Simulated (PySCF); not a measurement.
# One shape, several levels: triplet C5H5N

Wanted: a comparison of 6 runs (UHF/STO-3G, UHF/3-21G, UB3LYP/6-31G*, U-wB97M-V/def2-SVP, UB2PLYP/def2-SVP, USCS-MP2/def2-SVP) of triplet C5H5N. 

The calculation is run with PySCF 2.14.0.

1 further run of the same task is left out (set aside as unsound or not needed).

## 1. The molecule

The species is C5H5N (11 atoms), meant as a triplet with charge 0. As SMILES of the parent species, `C=C/C=C/C#N`. The coordinates come from a GFN2-xTB relaxation. This is one conformer, not always the lowest. That shape belongs to the parent species and isn't relaxed for this state.

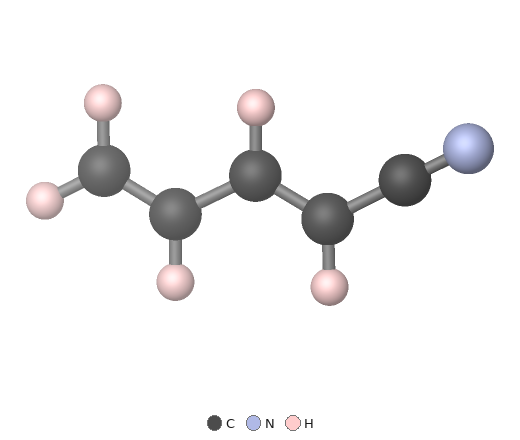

Viewed from a chosen angle; carbon dark grey, nitrogen light blue, hydrogen pink.

## 2. The energy at UHF/STO-3G (run 1)

File calc.py:

```python
from pyscf import gto

system = gto.Mole()
system.atom = '''
C      3.086849    -2.611979    -1.048647
C      1.115675    -1.097345    -1.433527
C     -0.161628     0.218566     0.575006
C     -2.155100     1.743102     0.199857
C     -3.375429     3.008236     2.185638
N     -4.383409     4.047094     3.801619
H      4.015252    -3.580332    -2.576717
H      3.834103    -2.931929     0.818781
H      0.392780    -0.801622    -3.324331
H      0.552707    -0.063514     2.471233
H     -2.921800     2.069741    -1.668893
'''
system.charge = 0
system.verbose = 3
system.unit = 'bohr'
system.max_memory = 1860
system.basis = 'sto-3g'
system.spin = 2
system.build()

calc0 = system.UHF()
calc0.conv_tol = 1e-10
calc0.kernel()
if not calc0.converged:
    calc0 = calc0.newton().run(calc0.mo_coeff, calc0.mo_occ)

e_tot = calc0.e_tot
print('E(%s) = %.9f' % ('HF', e_tot))
```

The run is started by

```
$ OMP_NUM_THREADS=1 python calc.py
```

Standard output:

```text
WARN: HOMO 0.0618868339581202 >= LUMO -0.164741274753248

converged SCF energy = -243.501928119456  <S^2> = 2.4794272  2S+1 = 3.3041956
E(HF) = -243.501928119
```

It took 0.78 s on 1 thread of Arm Neoverse V2, shared host; peak memory 0.12 GiB.

## 3. A single-point energy at UHF/3-21G (run 2)

File input.py:

```python
from pyscf import gto

mol = gto.Mole()
mol.atom = '''
C    1.633490  -1.382200  -0.554920
C    0.590390  -0.580690  -0.758590
C   -0.085530   0.115660   0.304280
C   -1.140430   0.922410   0.105760
C   -1.786200   1.591890   1.156590
N   -2.319600   2.141630   2.011730
H    2.124780  -1.894630  -1.363540
H    2.028920  -1.551510   0.433280
H    0.207850  -0.424200  -1.759160
H    0.292480  -0.033610   1.307720
H   -1.546150   1.095260  -0.883140
'''
mol.verbose = 4
mol.basis = '3-21g'
mol.spin = 2
mol.max_memory = 1860
mol.build()

mf = mol.UHF()
mf.conv_tol = 1e-10
mf.kernel()
if not mf.converged:
    mf = mf.newton().run(mf.mo_coeff, mf.mo_occ)

etot = mf.e_tot
print('E(%s) = %.9f' % ('HF', etot))
```

The run is started by

```
$ OMP_NUM_THREADS=1 python input.py
```

Standard output:

```text
PySCF version 2.14.0

[... 46 lines left out ...]
WARN: HOMO -0.0233292817857413 >= LUMO -0.226151263858458
[... 86 lines left out ...]
converged SCF energy = -245.201589171856  <S^2> = 2.3224433  2S+1 = 3.2077677
E(HF) = -245.201589172
```

It took 1.2 s on 1 thread of Arm Neoverse V2, shared host; peak memory 0.13 GiB.

Run 3 isn't shown in full; the table further down has it.

## 4. The energy at U-wB97M-V/def2-SVP (run 4)

File input.py:

```python
from pyscf import gto, dft

system = gto.M(
    atom='''
C      3.086849    -2.611979    -1.048647
C      1.115675    -1.097345    -1.433527
C     -0.161628     0.218566     0.575006
C     -2.155100     1.743102     0.199857
C     -3.375429     3.008236     2.185638
N     -4.383409     4.047094     3.801619
H      4.015252    -3.580332    -2.576717
H      3.834103    -2.931929     0.818781
H      0.392780    -0.801622    -3.324331
H      0.552707    -0.063514     2.471233
H     -2.921800     2.069741    -1.668893
''',
    spin=2,
    unit='bohr',
    charge=0,
    max_memory=1860,
    basis='def2-svp',
    verbose=3,
)

myscf = dft.UKS(system, xc='wb97m-v')
myscf.grids.level = 5
myscf.nlcgrids.level = 1
myscf.conv_tol = 1e-10
myscf.kernel()
if not myscf.converged:
    myscf = myscf.newton().run(myscf.mo_coeff, myscf.mo_occ)

e_tot = myscf.e_tot
print(f'total energy: {e_tot:.8f} hartree')
```

The run is started by

```
$ OMP_NUM_THREADS=1 python input.py
```

Standard output:

```text
WARN: HOMO -0.0878286182316113 >= LUMO -0.260602001972327

converged SCF energy = -247.82862376402  <S^2> = 2.023905  2S+1 = 3.0158945
total energy: -247.82862376 hartree
```

It took 5.9 min on 1 thread of Arm Neoverse V2, shared host; peak memory 0.65 GiB.

Run 5 isn't shown in full; the table further down has it.

## 5. A single-point energy at USCS-MP2/def2-SVP (run 6)

File job.py:

```python
from pyscf import gto, scf, mp

mol = gto.M(
    atom='''
C      3.086849    -2.611979    -1.048647
C      1.115675    -1.097345    -1.433527
C     -0.161628     0.218566     0.575006
C     -2.155100     1.743102     0.199857
C     -3.375429     3.008236     2.185638
N     -4.383409     4.047094     3.801619
H      4.015252    -3.580332    -2.576717
H      3.834103    -2.931929     0.818781
H      0.392780    -0.801622    -3.324331
H      0.552707    -0.063514     2.471233
H     -2.921800     2.069741    -1.668893
''',
    max_memory=1860,
    charge=0,
    verbose=4,
    unit='bohr',
    basis='def2-svp',
    spin=2,
)

hf = scf.UHF(mol)
hf.conv_tol = 1e-10
hf.kernel()
if not hf.converged:
    hf = hf.newton().run(hf.mo_coeff, hf.mo_occ)

pt = mp.MP2(hf, frozen=6).run()
e_final = hf.e_tot + 1.2 * pt.e_corr_os + pt.e_corr_ss / 3
print('E = %.10f Eh' % e_final)
```

The run is started by

```
$ OMP_NUM_THREADS=1 python job.py
```

Standard output:

```text
PySCF version 2.14.0

[... 46 lines left out ...]
WARN: HOMO -0.0319737647723928 >= LUMO -0.232145452225764
[... 94 lines left out ...]
converged SCF energy = -246.391630484562  <S^2> = 2.2950431  2S+1 = 3.1906383
[... 1 line left out ...]
******** <class 'pyscf.mp.ump2.UMP2'> ********
nocc = (np.int64(16), np.int64(14)), nmo = (103, 103)
frozen orbitals 6
E(UMP2) = -247.121972330263  E_corr = -0.730341845701371
E(SCS-UMP2) = -247.106332223191  E_corr = -0.714701738629556
E_corr(same-spin) = -0.186586703321642
E_corr(oppo-spin) = -0.543755142379729
E = -247.1063322232 Eh
```

Wall time 7.2 s (1 thread of Arm Neoverse V2, shared host); peak memory 0.34 GiB.

## 6. Overview of the runs

| run | level | integration grid | nlc grid | energy (Eh) | dipole moment (D) of the reference | HOMO energy (eV) | LUMO energy (eV) | wall time |
| --- | --- | --- | --- | --- | --- | --- | --- | --- |
| 1 | UHF/STO-3G | – | – | -243.501928 | 2.94 | -6.13 | 3.30 | 0.78 s |
| 2 | UHF/3-21G | – | – | -245.201589 | 3.84 | -7.35 | 0.06 | 1.2 s |
| 3 | UB3LYP/6-31G* (spherical functions) | 5 | – | -248.125816 | 4.39 | -4.03 | – | 69 s |
| 4 | U-wB97M-V/def2-SVP | 5 | 1 | -247.828624 | 4.23 | -6.30 | -2.97 | 5.9 min |
| 5 | UB2PLYP/def2-SVP | 5 | – | -247.672332 | 4.25 | -5.40 | -3.29 | 99 s |
| 6 | USCS-MP2/def2-SVP | – | – | -247.106332 | 4.02 | -7.51 | -0.16 | 7.2 s |

## 7. Summary of results

| quantity | value |
| --- | --- |
| run 6: total energy | -247.10633 Eh |
| run 6: dipole moment (Hartree–Fock density) | 4.02 D |
| run 6: HOMO energy (Hartree–Fock orbitals) (highest over α and β) | -7.51 eV |
| run 6: LUMO energy (Hartree–Fock orbitals) (lowest over α and β) | -0.16 eV |
| run 6: correlation energy (6 core orbitals frozen) | -714.7 mEh |
| run 6: ⟨S²⟩ of the reference determinant | 2.295 |

What this shows: Over runs 1, 2, 3, 4, 5 the dipole moment (its size) runs from 2.94 D (UHF/STO-3G) to 4.39 D (UB3LYP/6-31G*). The two ends differ in method and basis. Totals of different functionals can't be ranked against each other. In run 1 the basis is minimal, so the values are rough. Spin contamination of the reference: run 1 ⟨S²⟩ = 2.48, run 2 ⟨S²⟩ = 2.32, run 6 ⟨S²⟩ = 2.30. All runs together took 8.9 min, the longest 5.9 min.
